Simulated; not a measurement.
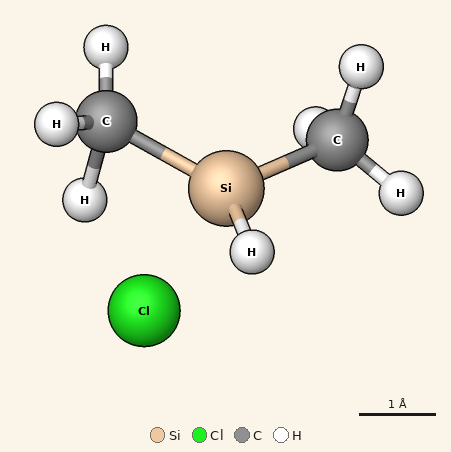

This is the input geometry for a saddle-point search of C$_{2}$H$_{7}$ClSi (coarse preliminary run). Style: ball-and-stick. Shown at a tilt.

The reaction that was planned forms Cl2–H4 and breaks Si1–Cl2, C3–H4 (atoms numbered from 1 in input order).

Theory: RKS PBE0-D4/def2-SVP.

The input:
```yaml
crystal:
  periodic: [false, false, false]
  atoms:
    - {symbol: Si, position_ang: [-0.396721, 0.488063, -0.056032]}
    - {symbol: Cl, position_ang: [0.148056, -0.005984, -2.432461]}
    - {symbol: C, position_ang: [1.386234, 0.832841, 0.104585]}
    - {symbol: H, position_ang: [1.354487, 0.451090, -1.227480]}
    - {symbol: H, position_ang: [-1.377578, 1.599112, -0.163399]}
    - {symbol: C, position_ang: [-1.098627, -1.100463, 0.607310]}
    - {symbol: H, position_ang: [1.701490, 1.879867, 0.205047]}
    - {symbol: H, position_ang: [1.976221, 0.144238, 0.726281]}
    - {symbol: H, position_ang: [-1.014416, -1.116695, 1.707862]}
    - {symbol: H, position_ang: [-0.522260, -1.947328, 0.200798]}
    - {symbol: H, position_ang: [-2.156686, -1.224641, 0.327389]}
basis:
  gaussian: {orbitals: def2-SVP}
hamiltonian: {xc: pbe0, dispersion: d4}
saddle:
  f_tol: 0.04
  max_steps: 70
  order_check: false
  mode_guess:
    - [-0.2190, 0.1986, 0.9553]
    - [0.9024, 0.0603, -0.2727]
    - [0.0229, 0.2754, 0.9611]
    - [-0.7063, -0.5343, -1.6436]
    - [0.0000, 0.0000, 0.0000]
    - [0.0000, 0.0000, 0.0000]
    - [0.0000, 0.0000, 0.0000]
    - [0.0000, 0.0000, 0.0000]
    - [0.0000, 0.0000, 0.0000]
    - [0.0000, 0.0000, 0.0000]
    - [0.0000, 0.0000, 0.0000]
```

Question: Where does the saddle-point search end?

Answer: The largest move after the best rigid fit is that of H11, 0.59 Å. Largest moves by element: H 0.59 Å, Si 0.35 Å, C 0.10 Å, Cl 0.10 Å. Near-neighbour distances that change, for instance: Si1–Cl2 2.488 → 2.905 Å, Cl2–H4 1.765 → 1.456 Å, C3–H4 1.386 → 1.687 Å, Si1–C3 1.823 → 1.729 Å. New bonds form: Cl2–H4 (1.77 → 1.46 Å). Bond angles that change, for instance: C3–Si1–C6 120.0° → 124.1°, Si1–C3–H8 117.1° → 121.2°, Si1–C3–H7 118.0° → 121.3°. Among other motions, groups turn about Si1–C6 by about 35°. The search converged after 30 steps with a largest force component of 0.0028 eV/Å and a curvature of −5.01 eV/Å² along the mode that it followed.

The structure at the end:

```xyz
11

Si   -0.3225    0.5582    0.2799
Cl    0.1715   -0.0230   -2.5229
C     1.3798    0.8516    0.2004
H     0.9480    0.4093   -1.3691
H    -1.2858    1.6623    0.0420
C    -1.0758   -1.0966    0.6363
H     1.7784    1.8669    0.1143
H     2.1014    0.0807    0.4894
H    -1.5877   -1.0840    1.6122
H    -0.2951   -1.8703    0.6565
H    -1.8121   -1.3549   -0.1390
```

After the run, drawn alike:

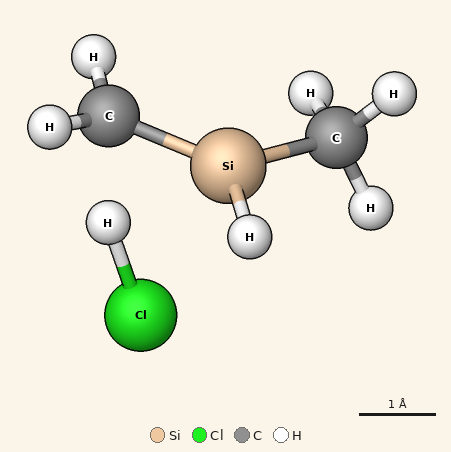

Time and hardware: the run behind this (11 atoms in its input) took 2.2 min on 4 threads (processor not recorded). The program was a development build.
